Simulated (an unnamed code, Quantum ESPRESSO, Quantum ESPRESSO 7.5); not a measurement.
# Ballistic transmission: O₂ in line between two In chains

How well does the junction conduct in the ballistic limit? It is: O₂ in line between two In chains.

Main program and level: Quantum ESPRESSO 7.5; plane-wave DFT, PBE, GBRV ultrasoft pseudopotentials (cross-check by the unnamed code with PAW datasets).

**1. Starting point**

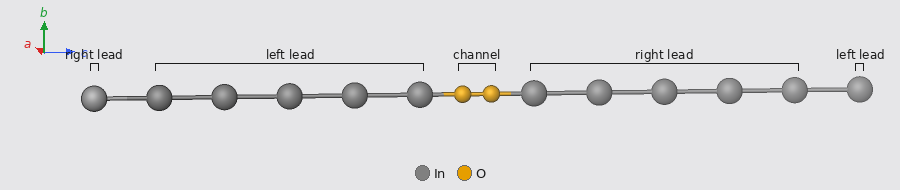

The starting structure, seen from the side, with the c axis across the page (indium grey, oxygen orange). Some periodic images of atoms are drawn too.

The cell holds 12 atoms: 10 In and 2 O. Its edges and angles: a = 7.500 Å, b = 7.500 Å, c = 31.721 Å, α = 90.0°, β = 90.0°, γ = 90.0°. Regions: left lead, 5 atoms (5 In); channel, 2 atoms (2 O); right lead, 5 atoms (5 In). Vacuum lies along a and b. The structure is stacked along c, and the current runs across the ab planes.

**2. Ground state**

One periodic cell holds a stretch of lead, the junction and more lead; the atoms stay as built.

File scf.in:

```
&control
  prefix = 'scf'
  outdir = './out'
  pseudo_dir = './pseudo'
  calculation = 'scf'
  tprnfor = .true.
/
&system
  ibrav = 0
  nat = 12
  ntyp = 2
  ecutwfc = 34
  ecutrho = 170
  occupations = 'smearing'
  smearing = 'mv'
  degauss = 0.01
/
&electrons
  conv_thr = 1e-07
  mixing_beta = 0.25
  electron_maxstep = 120
  mixing_mode = 'local-TF'
/
ATOMIC_SPECIES
  In  114.8180  in_pbe_v1.4.uspp.F.UPF
  O   15.9990  o_pbe_v1.2.uspp.F.UPF
CELL_PARAMETERS angstrom
  7.50000000000000 0.00000000000000 0.00000000000000
  0.00000000000000 7.50000000000000 0.00000000000000
  0.00000000000000 0.00000000000000 31.72120000000000
ATOMIC_POSITIONS crystal
  In  0.500000000000 0.500000000000 0.000000000000
  In  0.500000000000 0.500000000000 0.092997742834
  In  0.500000000000 0.500000000000 0.185995485669
  In  0.500000000000 0.500000000000 0.278993228503
  In  0.500000000000 0.500000000000 0.371990971338
  O   0.500000000000 0.500000000000 0.433010100501
  O   0.500000000000 0.500000000000 0.473992156665
  In  0.500000000000 0.500000000000 0.535011285828
  In  0.500000000000 0.500000000000 0.628009028662
  In  0.500000000000 0.500000000000 0.721006771497
  In  0.500000000000 0.500000000000 0.814004514331
  In  0.500000000000 0.500000000000 0.907002257166
K_POINTS automatic
  1 1 3 0 0 0
```

Started as:

```sh
$ OMP_NUM_THREADS=1 mpirun -n 2 pw.x -nk 1 -in scf.in > scf.out
```

The log of the run:

```text
Program PWSCF v.7.5 starts
[citation notice left out]

     Parallel version (MPI & OpenMP), running on       2 processor cores
     Number of MPI processes:                 2
     Threads/MPI process:                     1

     MPI processes distributed on     1 nodes
[...]
Current dimensions of program PWSCF are:
     Max number of different atomic species (ntypx) = 10
     Max number of k-points (npk) =  40000
     Max angular momentum in pseudopotentials (lmaxx) =  4
     Message from routine setup:
     using ibrav=0 with symmetry is DISCOURAGED, use correct ibrav instead

     R & G space division:  proc/nbgrp/npool/nimage =       2
     Subspace diagonalization in iterative solution of the eigenvalue problem:
     a serial algorithm will be used

     Parallelization info
     --------------------
     sticks:   dense  smooth     PW     G-vecs:    dense   smooth      PW
     Min        1354    1088    276               225372   161238   20562
     Max        1355    1089    277               225393   161249   20573
     Sum        2709    2177    553               450765   322487   41135

     Using Slab Decomposition

     bravais-lattice index     =            0
     lattice parameter (alat)  =      14.1729  a.u.
     unit-cell volume          =   12041.1713 (a.u.)^3
     number of atoms/cell      =           12
     number of atomic types    =            2
     number of electrons       =       142.00
     number of Kohn-Sham states=           85
     kinetic-energy cutoff     =      34.0000  Ry
     charge density cutoff     =     170.0000  Ry
     scf convergence threshold =      1.0E-07
     mixing beta               =       0.2500
     number of iterations used =            8  local-TF  mixing
     Exchange-correlation= SLA  PW   PBE  PBE
                           (   1   4   3   4   0   0   0)

     celldm(1)=  14.172946  celldm(2)=   0.000000  celldm(3)=   0.000000
     celldm(4)=   0.000000  celldm(5)=   0.000000  celldm(6)=   0.000000

     crystal axes: (cart. coord. in units of alat)
               a(1) = (   1.000000   0.000000   0.000000 )
               a(2) = (   0.000000   1.000000   0.000000 )
               a(3) = (   0.000000   0.000000   4.229493 )

     reciprocal axes: (cart. coord. in units 2 pi/alat)
               b(1) = (  1.000000  0.000000  0.000000 )
               b(2) = (  0.000000  1.000000  0.000000 )
               b(3) = (  0.000000  0.000000  0.236435 )

     PseudoPot. # 1 for In read from file:
     ./pseudo/in_pbe_v1.4.uspp.F.UPF
     Pseudo is Ultrasoft + core correction, Zval = 13.0
     Generated by new atomic code, or converted to UPF format
     Using radial grid of  889 points,  6 beta functions with:
                l(1) =   0
                l(2) =   0
                l(3) =   1
                l(4) =   1
                l(5) =   2
                l(6) =   2
     Q(r) pseudized with  6 coefficients,  rinner =    1.400   1.400   1.400
                                                       1.400   1.400

     PseudoPot. # 2 for O  read from file:
     ./pseudo/o_pbe_v1.2.uspp.F.UPF
     Pseudo is Ultrasoft + core correction, Zval =  6.0
     Generated by new atomic code, or converted to UPF format
     Using radial grid of  737 points,  5 beta functions with:
                l(1) =   0
                l(2) =   0
                l(3) =   1
                l(4) =   1
                l(5) =   2
     Q(r) pseudized with  8 coefficients,  rinner =    0.900   0.900   0.900
                                                       0.900   0.900

     atomic species   valence    mass     pseudopotential
     In               13.00   114.81800     In( 1.00)
     O                 6.00    15.99900     O ( 1.00)

      8 Sym. Ops. (no inversion) found

   Cartesian axes

     site n.     atom                  positions (alat units)
         1        In     tau(   1) = (   0.5000000   0.5000000   0.0000000  )
         2        In     tau(   2) = (   0.5000000   0.5000000   0.3933333  )
         3        In     tau(   3) = (   0.5000000   0.5000000   0.7866667  )
         4        In     tau(   4) = (   0.5000000   0.5000000   1.1800000  )
         5        In     tau(   5) = (   0.5000000   0.5000000   1.5733333  )
         6        O      tau(   6) = (   0.5000000   0.5000000   1.8314133  )
         7        O      tau(   7) = (   0.5000000   0.5000000   2.0047467  )
         8        In     tau(   8) = (   0.5000000   0.5000000   2.2628267  )
         9        In     tau(   9) = (   0.5000000   0.5000000   2.6561600  )
        10        In     tau(  10) = (   0.5000000   0.5000000   3.0494933  )
        11        In     tau(  11) = (   0.5000000   0.5000000   3.4428267  )
        12        In     tau(  12) = (   0.5000000   0.5000000   3.8361600  )

     number of k points=     2  Marzari-Vanderbilt smearing, width (Ry)=  0.0100
                       cart. coord. in units 2pi/alat
        k(    1) = (   0.0000000   0.0000000   0.0000000), wk =   0.6666667
        k(    2) = (   0.0000000   0.0000000   0.0788116), wk =   1.3333333

     Dense  grid:   450765 G-vectors     FFT dimensions: (  60,  60, 250)

     Smooth grid:   322487 G-vectors     FFT dimensions: (  54,  54, 225)

     Estimated max dynamical RAM per process >    1012.64 MB

     Estimated total dynamical RAM >       1.98 GB

     Check: negative core charge=   -0.000001

     Initial potential from superposition of free atoms

     starting charge     127.0000, renormalised to     142.0000

     negative rho (up, down):  1.504E-02 0.000E+00
     Starting wfcs are   98 randomized atomic wfcs

     total cpu time spent up to now is        5.3 secs

     per-process dynamical memory:   232.8 Mb

     Self-consistent Calculation

     iteration #  1     ecut=    34.00 Ry     beta= 0.25
     Davidson diagonalization with overlap
     ethr =  1.00E-02,  avg # of iterations = 12.0

     negative rho (up, down):  2.195E-01 0.000E+00

     total cpu time spent up to now is       29.8 secs

     total energy              =   -1400.07745517 Ry
     estimated scf accuracy    <    1141.36121454 Ry

     iteration #  2     ecut=    34.00 Ry     beta= 0.25
[...]
negative rho (up, down):  1.293E+00 0.000E+00

[...]
total energy              =   -1339.62390229 Ry
     estimated scf accuracy    <     609.52494777 Ry

     iteration #  3     ecut=    34.00 Ry     beta= 0.25
[...]
negative rho (up, down):  7.564E-01 0.000E+00

[...]
total energy              =   -1400.04063171 Ry
[...]
iteration #  7     ecut=    34.00 Ry     beta= 0.25
[...]
negative rho (up, down):  3.336E-01 0.000E+00

[...]
total energy              =   -1398.85861871 Ry
     estimated scf accuracy    <       7.43853277 Ry

     iteration #  8     ecut=    34.00 Ry     beta= 0.25
[...]
negative rho (up, down):  4.004E-01 0.000E+00

[...]
total energy              =   -1397.93892774 Ry
     estimated scf accuracy    <      13.11054481 Ry

     iteration #  9     ecut=    34.00 Ry     beta= 0.25
[...]
negative rho (up, down):  5.552E-01 0.000E+00

[...]
total energy              =   -1398.39217944 Ry
     estimated scf accuracy    <       1.47838776 Ry

     iteration # 10     ecut=    34.00 Ry     beta= 0.25
[...]
negative rho (up, down):  3.875E-01 0.000E+00

[...]
total energy              =   -1398.24612390 Ry
     estimated scf accuracy    <       1.84678445 Ry

     iteration # 11     ecut=    34.00 Ry     beta= 0.25
[...]
negative rho (up, down):  3.850E-01 0.000E+00

[...]
total energy              =   -1398.28138197 Ry
     estimated scf accuracy    <       0.52787760 Ry

     iteration # 12     ecut=    34.00 Ry     beta= 0.25
[...]
negative rho (up, down):  1.977E-01 0.000E+00

[...]
total energy              =   -1398.15200418 Ry
     estimated scf accuracy    <       0.34443569 Ry

     iteration # 13     ecut=    34.00 Ry     beta= 0.25
[...]
negative rho (up, down):  1.679E-01 0.000E+00

[...]
total energy              =   -1398.19757542 Ry
     estimated scf accuracy    <       0.66810982 Ry

     iteration # 14     ecut=    34.00 Ry     beta= 0.25
[...]
negative rho (up, down):  1.182E-01 0.000E+00

[...]
total energy              =   -1398.18990535 Ry
     estimated scf accuracy    <       0.28443063 Ry

[...]
iteration # 25     ecut=    34.00 Ry     beta= 0.25
[...]
negative rho (up, down):  5.911E-03 0.000E+00

[...]
total energy              =   -1398.16747626 Ry
     estimated scf accuracy    <       0.00004227 Ry

     iteration # 26     ecut=    34.00 Ry     beta= 0.25
[...]
negative rho (up, down):  5.854E-03 0.000E+00

[...]
total energy              =   -1398.16747886 Ry
     estimated scf accuracy    <       0.00001639 Ry

     iteration # 27     ecut=    34.00 Ry     beta= 0.25
[...]
negative rho (up, down):  6.015E-03 0.000E+00

[...]
total energy              =   -1398.16747860 Ry
     estimated scf accuracy    <       0.00000786 Ry

     iteration # 28     ecut=    34.00 Ry     beta= 0.25
[...]
negative rho (up, down):  6.237E-03 0.000E+00

[...]
total energy              =   -1398.16747910 Ry
     estimated scf accuracy    <       0.00000260 Ry

     iteration # 29     ecut=    34.00 Ry     beta= 0.25
[...]
negative rho (up, down):  6.127E-03 0.000E+00

[...]
total energy              =   -1398.16747948 Ry
     estimated scf accuracy    <       0.00000167 Ry

     iteration # 30     ecut=    34.00 Ry     beta= 0.25
[...]
negative rho (up, down):  6.161E-03 0.000E+00

[...]
total energy              =   -1398.16747955 Ry
     estimated scf accuracy    <       0.00000036 Ry

     iteration # 31     ecut=    34.00 Ry     beta= 0.25
[...]
negative rho (up, down):  6.234E-03 0.000E+00

[...]
total energy              =   -1398.16747956 Ry
     estimated scf accuracy    <       0.00000015 Ry

     iteration # 32     ecut=    34.00 Ry     beta= 0.25
[...]
negative rho (up, down):  6.320E-03 0.000E+00

[...]
End of self-consistent calculation

          k = 0.0000 0.0000 0.0000 ( 40247 PWs)   bands (ev):

   -25.9049 -18.5506 -16.7621 -16.4551 -16.4223 -16.3430 -16.3430 -16.3407
   -16.3407 -16.3189 -16.2868 -16.2867 -16.2865 -16.2864 -16.2491 -16.2490
   -16.2489 -16.2488 -16.2219 -16.1778 -16.1778 -16.1677 -16.1677 -16.1558
   -16.1558 -16.1225 -16.1221 -16.1038 -16.1035 -16.0969 -16.0969 -16.0669
   -16.0665 -16.0660 -16.0656 -16.0587 -16.0359 -16.0359 -16.0239 -16.0238
   -16.0235 -16.0234 -15.9713 -15.9713 -15.9209 -15.9063 -15.9063 -15.8764
   -15.8764 -15.7803 -15.6998 -14.8747 -10.4487  -7.5710  -7.5710  -7.5037
    -7.4385  -7.2245  -6.9388  -6.4489  -6.0105  -5.2635  -4.7356  -3.6967
    -3.3315  -2.6967  -2.6967  -1.6563  -1.3033  -1.3033  -1.1605  -1.1605
    -1.0210  -1.0210  -0.8694  -0.6006  -0.6006  -0.2812  -0.2812   0.3229
     0.3229   0.5150   0.6477   0.6477   1.0287

          k = 0.0000 0.0000 0.0788 ( 40335 PWs)   bands (ev):

   -25.9049 -18.5506 -16.7621 -16.4641 -16.3993 -16.3438 -16.3430 -16.3430
   -16.3407 -16.3407 -16.2868 -16.2867 -16.2865 -16.2864 -16.2491 -16.2490
   -16.2490 -16.2488 -16.2046 -16.1761 -16.1761 -16.1708 -16.1708 -16.1543
   -16.1543 -16.1225 -16.1222 -16.1038 -16.1035 -16.0971 -16.0971 -16.0691
   -16.0668 -16.0665 -16.0660 -16.0656 -16.0358 -16.0358 -16.0239 -16.0238
   -16.0235 -16.0234 -15.9714 -15.9714 -15.9153 -15.9063 -15.9063 -15.8765
   -15.8765 -15.7827 -15.6991 -14.8747 -10.4488  -7.5711  -7.5711  -7.5115
    -7.4192  -7.2508  -6.9036  -6.5023  -5.9332  -5.3777  -4.5837  -3.9188
    -3.1381  -2.6967  -2.6967  -1.8147  -1.2905  -1.2905  -1.2007  -1.2007
    -0.9671  -0.9671  -0.6659  -0.6659  -0.6562  -0.1972  -0.1972   0.2083
     0.2083   0.3226   0.7842   0.7842   0.9913

     the Fermi energy is    -1.1702 ev

!    total energy              =   -1398.16747955 Ry
     estimated scf accuracy    <       0.00000008 Ry
     smearing contrib. (-TS)   =      -0.00371339 Ry
     internal energy E=F+TS    =   -1398.16376616 Ry

     The total energy is F=E-TS. E is the sum of the following terms:
     one-electron contribution =   -1578.10264438 Ry
     hartree contribution      =     846.31017866 Ry
     xc contribution           =    -390.97540937 Ry
     ewald contribution        =    -275.39589107 Ry

     convergence has been achieved in  32 iterations

     negative rho (up, down):  6.320E-03 0.000E+00

     Forces acting on atoms (cartesian axes, Ry/au):

     atom    1 type  1   force =     0.00000000    0.00000000   -0.00100921
     atom    2 type  1   force =     0.00000000    0.00000000   -0.00301426
     atom    3 type  1   force =     0.00000000    0.00000000   -0.00962520
     atom    4 type  1   force =     0.00000000    0.00000000   -0.02406296
     atom    5 type  1   force =     0.00000000    0.00000000   -0.04250196
     atom    6 type  2   force =     0.00000000    0.00000000   -0.10292381
     atom    7 type  2   force =     0.00000000    0.00000000    0.10293453
     atom    8 type  1   force =     0.00000000    0.00000000    0.04284817
     atom    9 type  1   force =     0.00000000    0.00000000    0.02382007
     atom   10 type  1   force =     0.00000000    0.00000000    0.00961028
     atom   11 type  1   force =     0.00000000    0.00000000    0.00308109
     atom   12 type  1   force =     0.00000000    0.00000000    0.00084327

     Total force =     0.161811     Total SCF correction =     0.000657

[...]
=------------------------------------------------------------------------------=
   JOB DONE.
=------------------------------------------------------------------------------=
```

Elapsed: 7.3 min, on 2 MPI ranks of Arm Neoverse V1, shared host; peak memory 2 GiB.

Numbers from this step:

| Property | Result |
| --- | --- |
| free energy | -19023.0377 eV |
| Fermi energy | -1.170 eV |

The program's own clock; routines nest. Time by routine:

| routine | wall time (s) | calls |
| --- | --- | --- |
| PWSCF | 436.1 | 1 |
| electrons | 427.5 | 1 |
| c_bands | 269.9 | 32 |
| cegterg | 265 | 64 |
| h_psi | 170.5 | 340 |
| fftw | 141 | 31854 |
| vloc_psi | 124.6 | 340 |
| sum_band | 75.55 | 32 |
| mix_rho | 38.86 | 32 |
| newd | 38.09 | 33 |
| calbec | 32.35 | 412 |
| ffts | 24.66 | 3878 |
| h_psi:calbec | 22.37 | 340 |
| add_vuspsi | 22.01 | 340 |

The run needed 32 iterations to bring the estimated error under 1e-07 Ry; the largest force on any atom, held or free, is 2.65 eV/Å.

(Continued in part 2 of 4.)

[Logs are printed without paths, hosts, clocks, repeated set-up lines and the standing remarks that a program may print on its own settings, such as how far it seeks lower states.]

[Hosts, paths, dates, database ids (printed as entryN), source tags and the programs' standing remarks are cut or masked in the printed files.]

[Maps of the electrostatic potential energy from the unnamed code leave out the sawtooth potential of an applied field or a dipole correction, so their vacuum need not be flat; planar profiles and work functions include it.]
